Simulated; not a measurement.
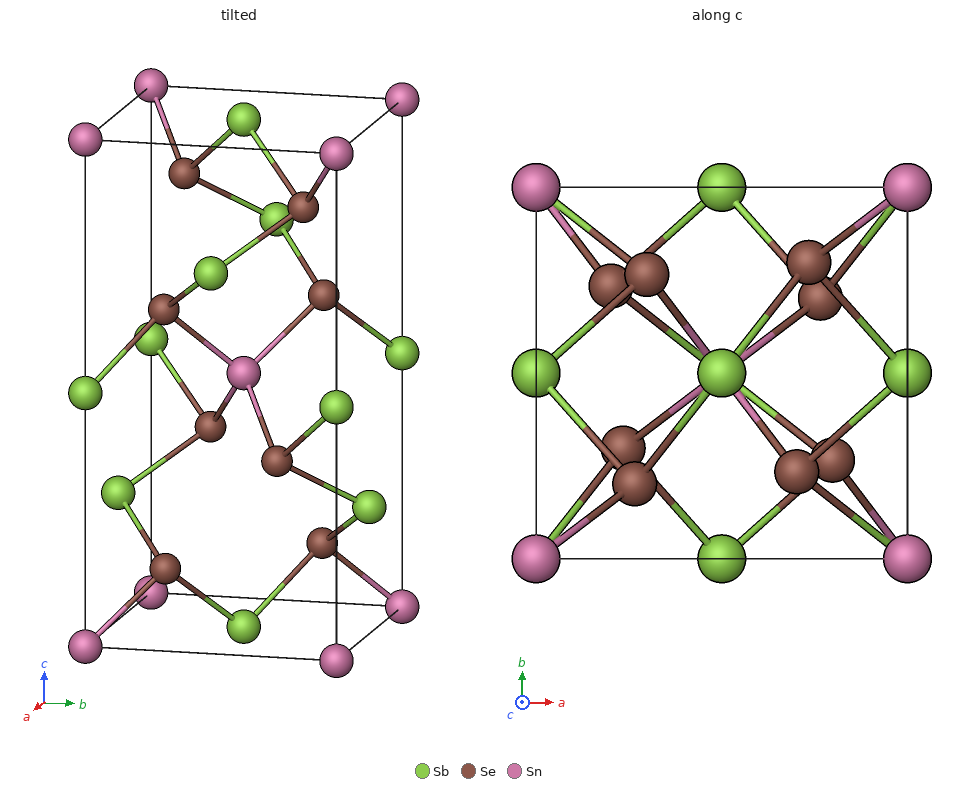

An orthographic ball-and-stick view of the structure, slightly off an axis and along the c axis. Thin lines show the conventional unit cell, with boundary atoms drawn in all their periodic places. Cell: a = 5.77 Å, b = 5.77 Å, c = 11.55 Å, α = 90.00°, β = 90.00°, γ = 90.00°.

This is a generated cell, made by putting these elements into a known structure type (the compound may or may not exist in this form), not relaxed. It went into a calculation with the program.

Q: What can be read from this drawing?

A: It has the composition SnSb$_{2}$Se$_{4}$. The atoms follow space group I-4 (No. 82); the Bravais lattice is body-centred tetragonal. Content of the cell: 2 Sn, 4 Sb, 8 Se (Z = 2). Each Sb has four Se in a distorted tetrahedral arrangement at about 2.6 to 2.7 Å. The neighbours of Se are two Sb and one Sn in a trigonal pyramidal arrangement (about 2.6 to 2.7 Å to Sb, 2.5 Å to Sn). Around each Sn lie four Se in a distorted tetrahedral arrangement at about 2.5 Å. The bonds build a three-dimensional framework.

Level of theory and settings: unnamed code, DFT, PAW plane waves, PBE, spin-orbit, a basis cut at 420 eV, k-points about 0.27 Å⁻¹ apart, Fermi-Dirac smearing of 0.1 eV, no moments seeded, so the run stays non-magnetic, spinor wavefunctions.

Q: Predict the gap.

A: A metal: bands cross the Fermi level.

Q: How are the electrons shared out in a Bader analysis?

A: Sn +0.99 e; Sb +0.67 to +0.79 e; Se -0.61 e.

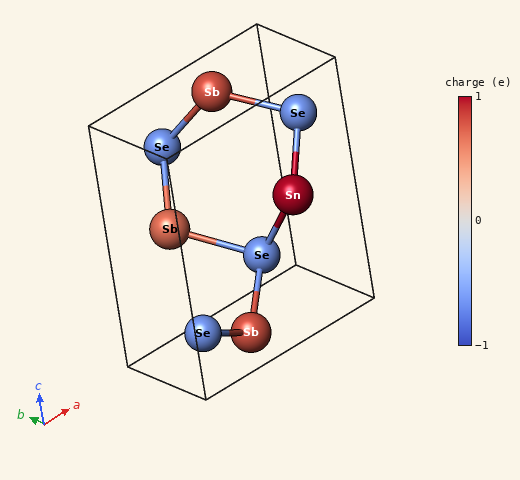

The atoms coloured by those charges. The run's cell of 7 atoms is drawn, so axes and origin can differ from the first picture.

Q: Can this geometry be taken as optimised?

A: No. The largest force is 1.44 eV/Å, on Se. The pressure is 13.0 GPa, so the cell would expand.

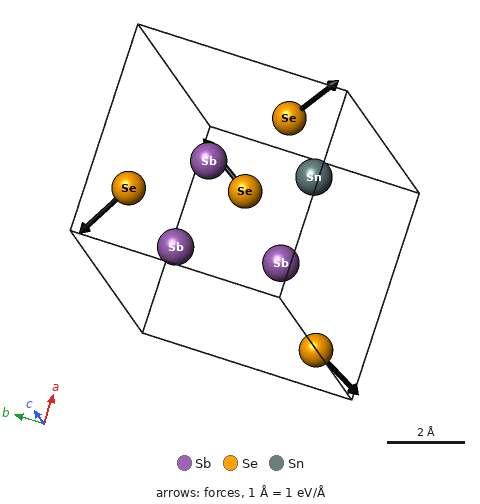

The forces as arrows. The run's cell of 7 atoms is drawn, so axes and origin can differ from the first picture.

The run behind this (7 atoms in its input) took 2.9 min (wall time) on 4 threads (processor not recorded). The program was a development build.
